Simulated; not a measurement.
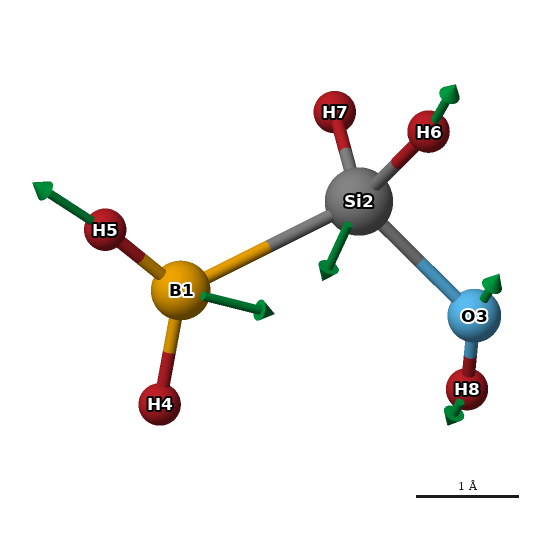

Arrows show the forces on the atoms, 0.3 Å of arrow for 1 eV/Å; forces under a tenth of the largest aren't drawn. Level of theory: PBE0-D4/def2-TZVPP.

Which bond do the forces act along most?

Answer. B1–H5, now 1.104 Å: the forces push its atoms apart, so a first step downhill lengthens it.

List the force components in the frame of the picture (x right, y up, z towards the viewer), in eV/Å.

```csv
atom,Fx,Fy,Fz
B1,2.37,−0.59,−1.50
Si2,−0.86,−1.87,−1.42
O3,0.51,0.86,0.82
H4,−0.14,−0.24,0.02
H5,−1.96,1.27,1.38
H6,0.68,1.19,1.44
H7,−0.18,0.18,0.03
H8,−0.42,−0.78,−0.77
```

Timing: the PBE0-D4/def2-TZVPP run behind this (8 atoms in its input) took 1.4 s of wall time on 4 threads (processor not recorded). The program was a development build.
